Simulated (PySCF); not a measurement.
# C7H7N2: EPR calculation

System: C7H7N2, multiplicity 2.
Method: UKS B3LYP, pcH-1 on C H N, non-relativistic, mean-field spin-orbit, GIAO (PySCF 2.14.0).

It belongs to a series of runs on one base structure; here: X = H replaced by CH=NH.

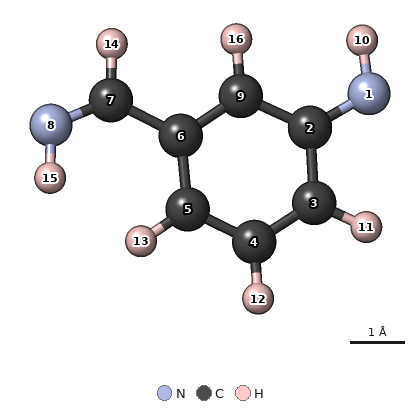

**Figure 1.** The structure (ball-and-stick view, seen at a tilt; atoms are numbered from 1 in the order of the input). Bond lengths as drawn: C–C 1.37 to 1.47 Å, C–H 1.08 to 1.09 Å, C–N 1.26 to 1.31 Å and H–N 1.02 Å.

### Results in brief

| quantity | value |
| --- | --- |
| outcome | converged |
| total energy | −380.421567 hartree |
| ⟨S²⟩ | 0.792 |
| isotropic g | 2.0035 |
| hardware | 1 CPU thread, shared host |
| wall time | 75 s |
| peak memory | 0.96 GiB |

### Input
```
{"job": {"kind": "epr", "basis": "pcH-1"}, "charge": 0, "multiplicity": 2}
N     -2.581094    -1.450759    -0.565049
C     -1.579327    -0.654485    -0.308503
C     -1.863012     0.735018    -0.110233
C     -0.856688     1.624383     0.160850
C      0.465039     1.196990     0.247810
C      0.794668    -0.155018     0.058299
C      2.185657    -0.629459     0.143614
N      3.227859     0.000003     0.456220
C     -0.209367    -1.060663    -0.214091
H     -2.308660    -2.423903    -0.690873
H     -2.893426     1.043130    -0.182488
H     -1.083964     2.669682     0.311013
H      1.243373     1.916861     0.456946
H      2.324675    -1.681968    -0.094226
H      3.097851     0.985279     0.682857
H      0.028818    -2.106146    -0.363556
```

The first line tells a small driver script what to run in PySCF; the rest is the geometry in Å.

Launch command:
```bash
OMP_NUM_THREADS=1 python <driver script> task.json out
```

### Log
```
UKS, coarse grid
  cycle   1  E = -380.34549381  |g| = 3.84e-01
  cycle   2  E = -380.24109651  |g| = 6.29e-01
  cycle   3  E = -380.41196334  |g| = 1.29e-01
  cycle   4  E = -380.42006925  |g| = 4.51e-02
  cycle   5  E = -380.42131952  |g| = 1.43e-02
  cycle   6  E = -380.42146405  |g| = 1.04e-02
  cycle   7  E = -380.42156745  |g| = 4.07e-03
  cycle   8  E = -380.42158891  |g| = 2.29e-03
  cycle   9  E = -380.42159397  |g| = 8.63e-04
UKS, final grid
  cycle   1  E = -380.42156575  |g| = 1.41e-03
  cycle   2  E = -380.42156338  |g| = 2.68e-03
  cycle   3  E = -380.42156701  |g| = 2.18e-04
  cycle   4  E = -380.42156707  |g| = 1.78e-04
  cycle   5  E = -380.42156715  |g| = 9.38e-05
  cycle   6  E = -380.42156716  |g| = 2.35e-05
E = -380.42156716 Eh   <S^2> = 0.7920 (exact 0.7500)
g shifts (ppm)      1          2          3
  rmc          -180       -180       -180
  gc            -16         39         37
  oz_so          15        956       3074
  total        -181        815       2931
hyperfine (MHz)  atom isotope    a_iso     a_fc   dipolar eigenvalues
    0   14N      19.65      19.65    -27.09    -26.44     53.54
    1   13C     -41.54     -41.54    -22.45      7.83     14.62
    2   13C      25.98      25.98    -23.45    -23.02     46.46
    3   13C     -25.90     -25.90    -18.99      8.45     10.54
    4   13C      31.45      31.45    -28.21    -26.21     54.42
    5   13C     -25.04     -25.04    -17.26      7.82      9.44
    6   13C       5.67       5.67     -2.02     -1.08      3.11
    7   14N      -1.44      -1.44     -3.78      1.78      2.00
    8   13C      25.21      25.21    -21.98    -21.50     43.48
    9    1H     -38.02     -38.02    -30.91     -6.50     37.40
   10    1H     -19.99     -19.99     -8.37     -2.42     10.79
   11    1H       7.93       7.93     -2.80     -1.18      3.98
   12    1H     -22.85     -22.85    -13.85     -0.37     14.22
   13    1H      -1.60      -1.60     -0.93     -0.72      1.65
   14    1H       2.86       2.86     -3.67     -0.70      4.37
   15    1H     -18.43     -18.43     -8.37     -2.14     10.50
```

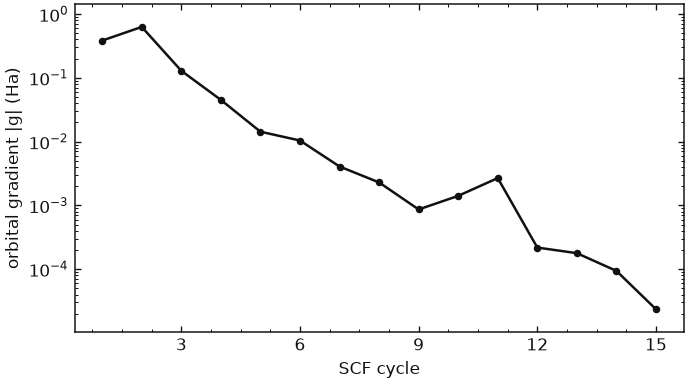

**Figure 2.** Convergence of the self-consistent field: orbital gradient |g| against the SCF cycle. All cycles printed in the log are drawn one after another.

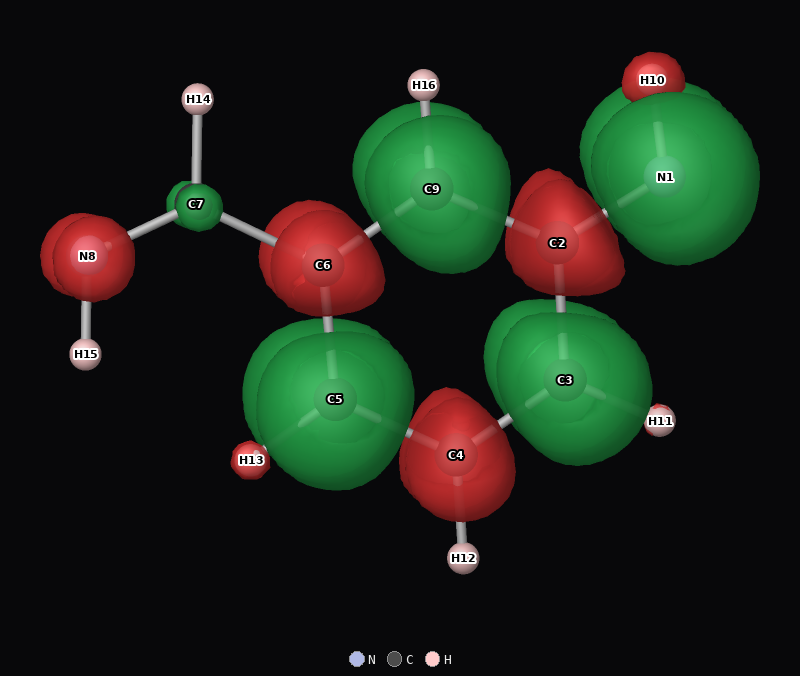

**Figure 3.** Isosurfaces of the spin density (α minus β) at +0.015 (green) and −0.015 e/Å³ (red), seen face on. The unpaired spin (1 electron) lies mostly on N1 (about 0.5), C5 (about 0.2), C3 (about 0.2) and C9 (about 0.2), in electrons by Hirshfeld's partition.

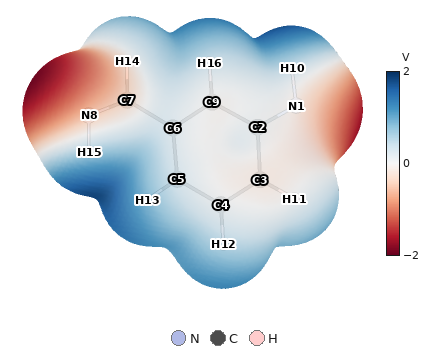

**Figure 4.** The electrostatic potential painted on the density surface at 0.002 e/bohr³, seen at a tilt; red is negative and blue positive. A positive charge is drawn to the negative regions and a negative charge to the positive ones.

Hardware used: one thread of Arm Neoverse V2. The machine was shared with other jobs.
